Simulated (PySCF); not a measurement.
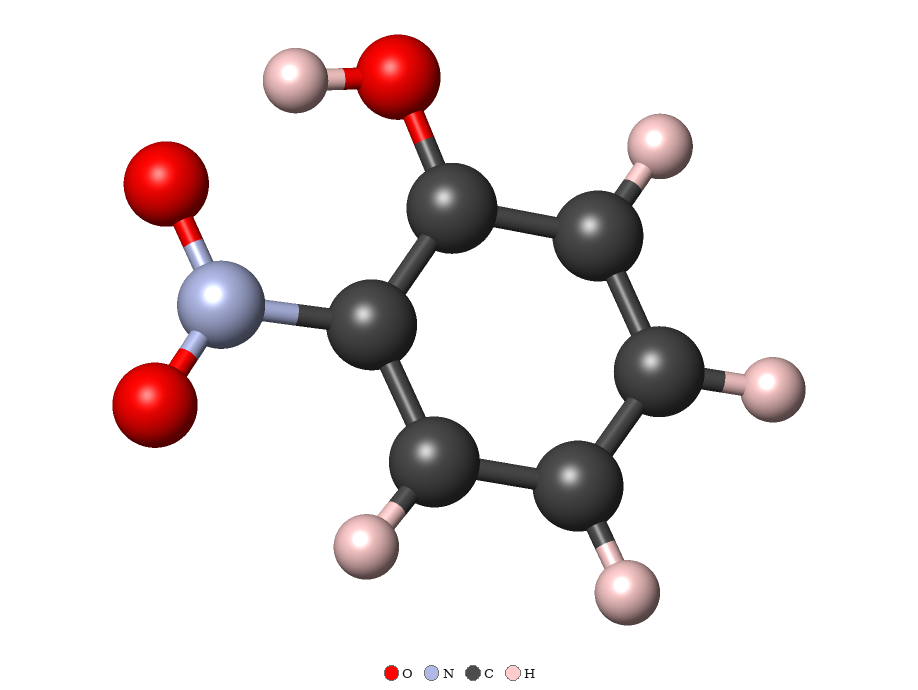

Computed geometry: PBE0-D3(BJ)/def2-SVP optimisation. No frequency run is at hand to confirm it as a minimum.

Draw it as a skeletal formula.

SMILES: O=[N+]([O-])c1ccccc1O

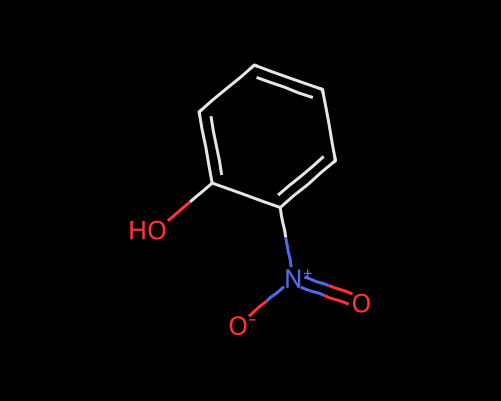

Cost: the PBE0-D3(BJ)/def2-SVP geometry optimisation behind this needed 2.3 min of wall time on one thread of Arm Neoverse V1. Shared host.
